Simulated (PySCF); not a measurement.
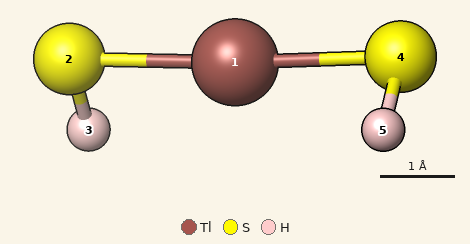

*The structure (ball-and-stick view, seen at a tilt; atoms are numbered from 1 in the order of the input). Sticks mark near contacts.*

Bond lengths as drawn: H–S 1.36 Å and S–Tl 2.38 Å.

**Single-point calculation of TlH2S2 (charge +1)**

System: TlH2S2, charge +1.
Method: RKS PBE0, Tl def2-SVP with ECP60, S def2-SVP, H def2-SVP; non-relativistic Hamiltonian with a scalar-relativistic core potential; density fitting (PySCF 2.14.0).

It belongs to a series of runs on one base structure; here: the relaxed geometry in its symmetry frame.

## Input file
```python
mol = gto.M(atom='''
Tl     0.00000     0.00000    -0.00759
S      2.35585     0.35566     0.05327
H      2.57576    -0.56778    -0.91851
S     -2.35585    -0.35566     0.05327
H     -2.57576     0.56778    -0.91851''',
    basis={'Tl': 'def2-SVP', 'S': 'def2-SVP', 'H': 'def2-SVP'},
    ecp={'Tl': 'def2-SVP'},
    charge=1, spin=0)
mf = dft.RKS(mol, xc='PBE0')
mf.grids.atom_grid = (50, 194)  # f atoms: at least (60, 302), unpruned
mf = mf.density_fit()  # Tl def2-universal-JKFIT, S def2-universal-JKFIT, H def2-universal-JKFIT
mf.conv_tol = 1e-08; mf.max_cycle = 55
mf.kernel(dm0)
```

The script is an equivalent of the set-up of the self-consistent field. The run itself was carried out by a driver, which started from the orbitals of the step before it where there was one and computed the further properties.

Hardware: 2 threads of Arm Neoverse V1, 24 GiB of memory available, shared host.

Launch command:
```bash
OMP_NUM_THREADS=2 python <driver script>
```

## What the program printed
```
init E= -969.866740647686
  HOMO = -0.494296597792381  LUMO = -0.360178179579137  gap/eV = 3.64955
cycle= 1 E= -969.306082417327  delta_E= 0.561  |g|= 0.214  |ddm|= 2.39
  HOMO = -0.460096909254902  LUMO = -0.297609068101311  gap/eV = 4.42152
cycle= 2 E= -969.312068336397  delta_E= -0.00599  |g|= 0.189  |ddm|= 0.522
  HOMO = -0.482070467663701  LUMO = -0.311760957321354  gap/eV = 4.63436
cycle= 3 E= -969.323486137521  delta_E= -0.0114  |g|= 0.0269  |ddm|= 0.278
  HOMO = -0.480856192349133  LUMO = -0.311283086429135  gap/eV = 4.61432
cycle= 4 E= -969.323682090248  delta_E= -0.000196  |g|= 0.0134  |ddm|= 0.0599
  HOMO = -0.481079981421243  LUMO = -0.310527587595026  gap/eV = 4.64097
cycle= 5 E= -969.323748610187  delta_E= -6.65e-05  |g|= 0.00192  |ddm|= 0.0268
  HOMO = -0.481115672198146  LUMO = -0.310563979617637  gap/eV = 4.64095
cycle= 6 E= -969.323749804888  delta_E= -1.19e-06  |g|= 0.000365  |ddm|= 0.00307
  HOMO = -0.481140381151568  LUMO = -0.310575613257603  gap/eV = 4.64130
cycle= 7 E= -969.323749864947  delta_E= -6.01e-08  |g|= 6.21e-05  |ddm|= 0.000756
  HOMO = -0.481131756860466  LUMO = -0.310568518229019  gap/eV = 4.64126
cycle= 8 E= -969.323749866468  delta_E= -1.52e-09  |g|= 1.55e-05  |ddm|= 0.000121
  HOMO = -0.481135691670031  LUMO = -0.310572223503255  gap/eV = 4.64127
```

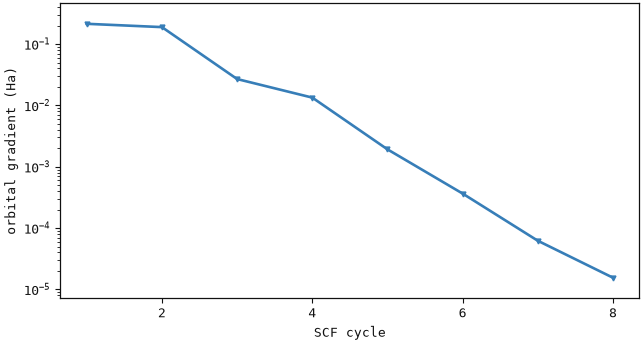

*Convergence of the self-consistent field: orbital gradient against the SCF cycle.*

The residual falls at every step.

```
Extra cycle  E= -969.323749866527  delta_E= -5.89e-11  |g|= 1.23e-05  |ddm|= 4.84e-05
converged SCF energy = -969.323749866527
```

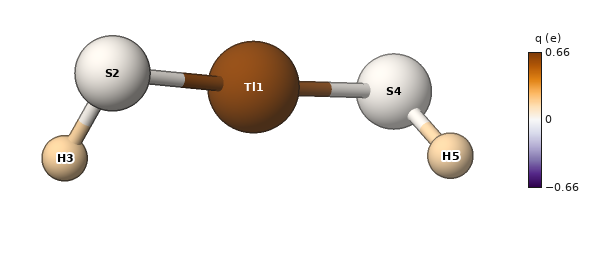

*Mulliken charges, as the colour of each atom (ball-and-stick view, seen at a tilt; atoms are numbered from 1 in the order of the input).*

By element: Tl +0.62, S +0.02 and H +0.17 e.

## Key numbers

```json
{"quantity": "outcome", "value": "converged"}
{"quantity": "total energy", "value": "−969.323750 hartree"}
{"quantity": "HOMO", "value": "−13.09 eV"}
{"quantity": "LUMO", "value": "−8.45 eV"}
{"quantity": "wall time", "value": "0.8 s (CPU time 1.6 s)"}
{"quantity": "peak memory", "value": "0.51 GiB"}
```
